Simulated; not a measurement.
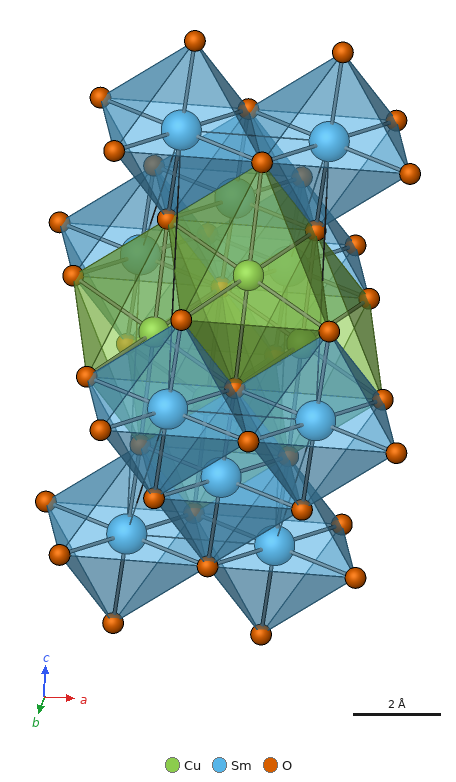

*The input geometry (polyhedral view of the reduced cell, seen at an oblique angle; polyhedra are completed across the faces of the cell). An atom can appear more than once, as a periodic image.*

Single-point calculation, with input and output: SmCuO$_{2}$ (part 1 of 3)

The run: single-point calculation of SmCuO$_{2}$ (8 atoms in the cell). Method and program: DFT r2SCAN, scalar-relativistic, plane waves, PAW.

The structure was built on a prototype by a generator; it need not be a known phase. The run did not end well. It belongs to a series of runs on one base structure; here: random orbitals: pairs, high filling.

### Input
```yaml
crystal:
  lattice:
    - [1.73822339, 1.00356374, 6.31041422]
    - [-1.73822339, -1.00356375, 12.62082844]
    - [0.0, -4.01425498, 12.62082844]
  atoms:
    - { symbol: Cu, position: [0.5, 0.5, 0.0] }
    - { symbol: Sm, position: [0.0, 0.0, 0.0], spin: 5.0 }
    - { symbol: O, position: [0.2667, 0.2667, 0.0] }
    - { symbol: O, position: [0.7333, 0.7333, 0.0] }
    - { symbol: Cu, position: [0.5, 0.5, 0.5] }
    - { symbol: Sm, position: [0.0, 0.0, 0.5], spin: -5.0 }
    - { symbol: O, position: [0.2667, 0.2667, 0.5] }
    - { symbol: O, position: [0.7333, 0.7333, 0.5] }
basis:
  ecutwfc: 500
  ecutrho_ratio: 4
kpoints:
  mp_grid: { grid: [6, 6, 6] }
hamiltonian:
  xc: r2scan
  hubbard:
    sites:
      - { site: 1, l: f, u_eff: 0.0, starting_ns: [{ spin: up, occupation_matrix: s1up }, { spin: down, occupation_matrix: s1down }] }
      - { site: 5, l: f, u_eff: 0.0, starting_ns: [{ spin: up, occupation_matrix: s5up }, { spin: down, occupation_matrix: s5down }] }
    occupation_matrices:
      s1up:
        matrix:
          - [0.73413, 0.0, 0.0, -0.41042, 0.0, 0.0, 0.0]
          - [0.0, 0.97, 0.0, 0.0, 0.0, 0.0, 0.0]
          - [0.0, 0.0, 0.02, 0.0, 0.0, 0.0, 0.0]
          - [-0.41042, 0.0, 0.0, 0.25587, 0.0, 0.0, 0.0]
          - [0.0, 0.0, 0.0, 0.0, 0.97, 0.0, 0.0]
          - [0.0, 0.0, 0.0, 0.0, 0.0, 0.97, 0.0]
          - [0.0, 0.0, 0.0, 0.0, 0.0, 0.0, 0.97]
      s1down:
        matrix:
          - [0.02, 0.0, 0.0, 0.0, 0.0, 0.0, 0.0]
          - [0.0, 0.02, 0.0, 0.0, 0.0, 0.0, 0.0]
          - [0.0, 0.0, 0.02, 0.0, 0.0, 0.0, 0.0]
          - [0.0, 0.0, 0.0, 0.02, 0.0, 0.0, 0.0]
          - [0.0, 0.0, 0.0, 0.0, 0.02, 0.0, 0.0]
          - [0.0, 0.0, 0.0, 0.0, 0.0, 0.02, 0.0]
          - [0.0, 0.0, 0.0, 0.0, 0.0, 0.0, 0.02]
      s5up:
        matrix:
          - [0.02, 0.0, 0.0, 0.0, 0.0, 0.0, 0.0]
          - [0.0, 0.02, 0.0, 0.0, 0.0, 0.0, 0.0]
          - [0.0, 0.0, 0.02, 0.0, 0.0, 0.0, 0.0]
          - [0.0, 0.0, 0.0, 0.02, 0.0, 0.0, 0.0]
          - [0.0, 0.0, 0.0, 0.0, 0.02, 0.0, 0.0]
          - [0.0, 0.0, 0.0, 0.0, 0.0, 0.02, 0.0]
          - [0.0, 0.0, 0.0, 0.0, 0.0, 0.0, 0.02]
      s5down:
        matrix:
          - [0.02, 0.0, 0.0, 0.0, 0.0, 0.0, 0.0]
          - [0.0, 0.97, 0.0, 0.0, 0.0, 0.0, 0.0]
          - [0.0, 0.0, 0.97, 0.0, 0.0, 0.0, 0.0]
          - [0.0, 0.0, 0.0, 0.97, 0.0, 0.0, 0.0]
          - [0.0, 0.0, 0.0, 0.0, 0.97, 0.0, 0.0]
          - [0.0, 0.0, 0.0, 0.0, 0.0, 0.97, 0.0]
          - [0.0, 0.0, 0.0, 0.0, 0.0, 0.0, 0.02]
    ns_hold: { iters: 12 }
scf:
  occupations: { method: gaussian, width: 0.05 }
  lower_state_search: "off"
  max_iter: 150
output:
  forces: true
  stress: true
  eigenvalues: true
  populations: true
  hubbard: { sites: [{ site: 1, l: f }, { site: 5, l: f }] }
magnetization:
  spin_polarized: true
```

Run as:
```bash
dft run input.yaml --threads 8 --pin off --max-ram 12288MiB --backend cpu --events-out ev --progress --plain --runs-dir out
```

### Output
```
Warning: crystal.symmetry: narrowed to the stabiliser of the occupation matrices — unitary ops 4 → 2, anti-unitary 4 → 0; lowered by the specified shells (site 1, l: f), (site 5, l: f); largest admitted image defect 4.4e-16, smallest excluded 7.1e-1 — at a splitting's scale: the group the occupation matrices' own texture admits
Cu: projections on atomic orbitals take those of the free atom [Ne] 3s2 3p6 3d10 4s1, of charge +0.00 (hamiltonian.pseudopotentials.projection_atoms); the dataset's partial waves leave at most 2.0e-6 of an orbital's norm unspanned inside its sphere
Sm: projections on atomic orbitals take those of the free atom [Kr 4d10] 4f6 5s2 5p6 5d0 6s2, of charge +0.00 (hamiltonian.pseudopotentials.projection_atoms); the dataset's partial waves leave at most 1.0e-3 of an orbital's norm unspanned inside its sphere
O: projections on atomic orbitals take those of the free atom [He] 2s2 2p4, of charge +0.00 (hamiltonian.pseudopotentials.projection_atoms); the dataset's partial waves leave at most 1.9e-8 of an orbital's norm unspanned inside its sphere
Engine: dft, x86_64-unknown-linux-gnu
Pseudopotentials: kind: paw
Pseudopotential: Cu, paw, valence charge 19, recommended cutoff 500 eV (meta_gga), Cu.paw
Pseudopotential: Sm, paw, valence charge 16, recommended cutoff 500 eV (meta_gga), Sm.paw
Pseudopotential: O, paw, valence charge 6, recommended cutoff 500 eV (meta_gga), O.paw
Functional definition: r2SCAN
  parameter k0 = 0.174
  parameter k1 = 0.065
  parameter a1 = 4.9479
  exchange = r2scan_x(k0 = k0, k1 = k1, a1 = a1)
  correlation = r2scan_c
Crystal: 8 atoms, lattice volume = 132.096 Å³
Basis set: ecut = 500 eV, 3363 PW (Γ), exchange–correlation on 200×384×400 points (64 copies of the dense FFT grid, shifted against one another)
Bands: 63, of which v1, the nominal top of the filled ones, is band 47 counted from 1 (46 counted from 0)
Symmetry: 2 space group operations
k-points: 112 of 216
Non-local potential: Cu, projectors of the file, l = 0: 3, l = 1: 2, l = 2: 3, l = 3: 1
Non-local potential: Sm, projectors of the file, l = 0: 3, l = 1: 2, l = 2: 2, l = 3: 3
Non-local potential: O, projectors of the file, l = 0: 2, l = 1: 2, l = 2: 1
PAW form: soft (Blöchl's): semilocal exchange-correlation on the pseudo side does not see the compensation charge
PAW frozen core: Cu, regenerated for the run's functional (the file was generated under x = pbe(κ = 0.804, μ = 0.2195149727645171), c = pbe(β = 0.06672455060314922))
PAW frozen core: Sm, regenerated for the run's functional (the file was generated under x = pbe(κ = 0.804, μ = 0.2195149727645171), c = pbe(β = 0.06672455060314922))
PAW frozen core: O, regenerated for the run's functional (the file was generated under x = pbe(κ = 0.804, μ = 0.2195149727645171), c = pbe(β = 0.06672455060314922))
PAW one-centre angular grid: Cu, 590 points (default); XC on 160 Gauss nodes
PAW one-centre angular grid: Sm, 2702 points (default); XC on 160 Gauss nodes
PAW one-centre angular grid: O, 302 points (default); XC on 160 Gauss nodes
Initial density: superposition of atomic densities (chi_scale 0.1, normalization cell, long waves kept (reshape's long-wave potential 0.03 eV rms))
Starting moments: Σ|m| = 10 μB on 2 of 8 sites
Initial wavefunctions: pseudopotential atomic-orbital guess
Functional: x = r2scan, c = r2scan; τ floored in thin density (d = 2e-4 eV/Å³)
```

Time and hardware: the run behind this (8 atoms in its input) was stopped at its time limit after 4 min of wall time on 8 threads of AMD EPYC 7R32 (Zen 2), with a peak memory of 4.8 GiB. The host was shared, so the time is rough. The program was a development build.
